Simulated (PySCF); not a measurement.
# C4H9FS2Si: what the fields show

```xyz
17

F     2.6175    0.5640    1.3945
C     2.2843    0.9753    0.1265
C     1.4136   -0.0730   -0.5508
C     0.0611   -0.2126    0.1414
C    -0.7055   -1.4135   -0.3729
S    -2.3194   -1.5929    0.4622
Si   -2.8146    0.4915    0.4392
S    -0.9307    1.3191   -0.1472
H     1.7532    1.9264    0.2276
H     3.2249    1.1192   -0.4134
H     1.2675    0.2143   -1.5929
H     1.9306   -1.0351   -0.5188
H     0.2079   -0.2962    1.2215
H    -0.1590   -2.3337   -0.1657
H    -0.8831   -1.3348   -1.4463
H    -3.7759    0.8062   -0.6005
H    -3.1793    0.8878    1.7857
```

Geometry: GFN2-xTB.

Theory: PySCF, PBE0/pcSseg-1, SCF density, gas phase, non-relativistic.

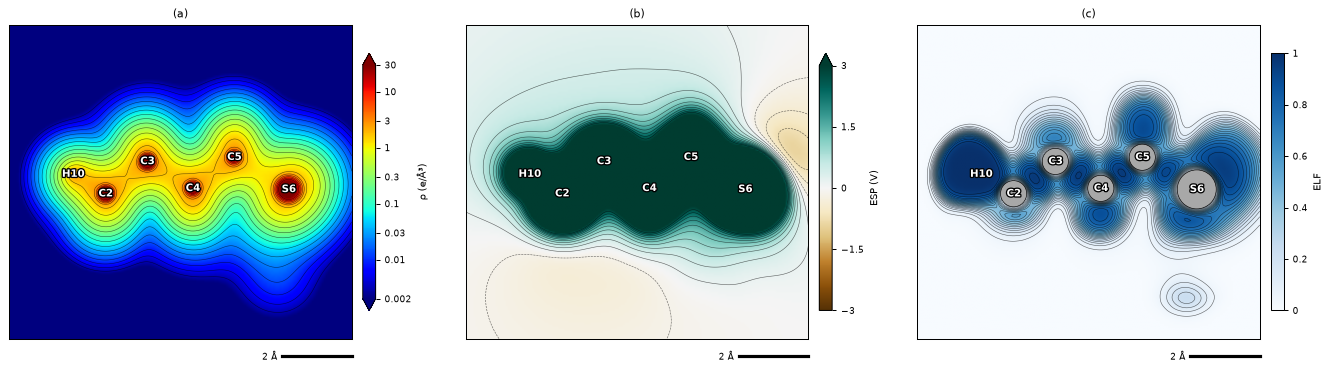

Figure 1. (a) electron density; (b) molecular electrostatic potential; (c) ELF on the plane of atoms C3, C2 and H10. Grey discs cover the atomic cores in the ELF map.

Read the bonding off the picture.

Answer. The section cuts through C, S and H sites.
C–C (1.51 Å): ρ at the midpoint is about 1.7 e/Å³; the ELF peaks at about 0.95 between the atoms, as expected for a shared electron pair.
C–S (1.83 Å): ρ at the midpoint is about 1.2 e/Å³; the ELF peaks at about 0.90 between the atoms, as expected for a shared electron pair.
C–H (1.09 Å): ρ is about 2.1 e/Å³ halfway; the ELF climbs to about 1 towards the hydrogen, as it does in any bond to H; a covalent bond by its length.
The ELF also peaks beside S6, away from the bonds: lone-pair regions.
In this plane, outside the dense part of the molecule, the potential is most negative (−0.9 V) near S6.

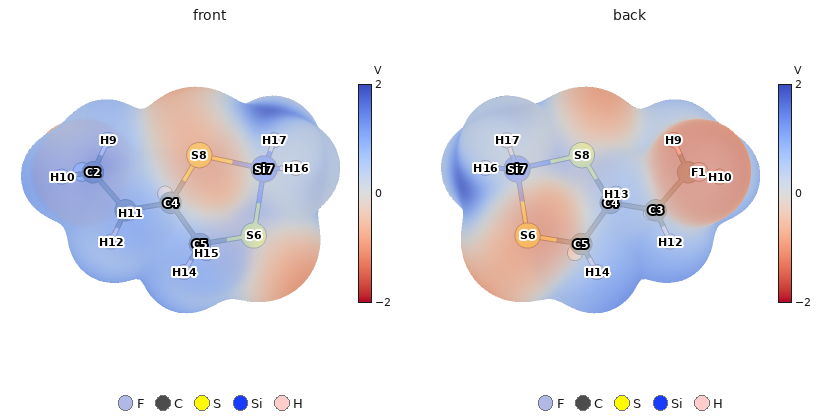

Figure 2. The molecular electrostatic potential painted on the density surface at 0.002 e/bohr³, seen from the front and from behind; the colour scale runs from red (negative) to blue (positive).

Describe the electrostatic potential map.

Answer. The most negative region (about −1.0 V, or −23 kcal/mol for a unit charge) lies over F1, the most positive (about +1.7 V, or +39 kcal/mol for a unit charge) over Si7.

The PBE0/pcSseg-1 NMR shielding run behind this (17 atoms in its input) took 2.2 min (wall time) on one thread of Intel Xeon at 2.5 GHz, with a peak memory of 0.93 GiB. The host was shared with other jobs.
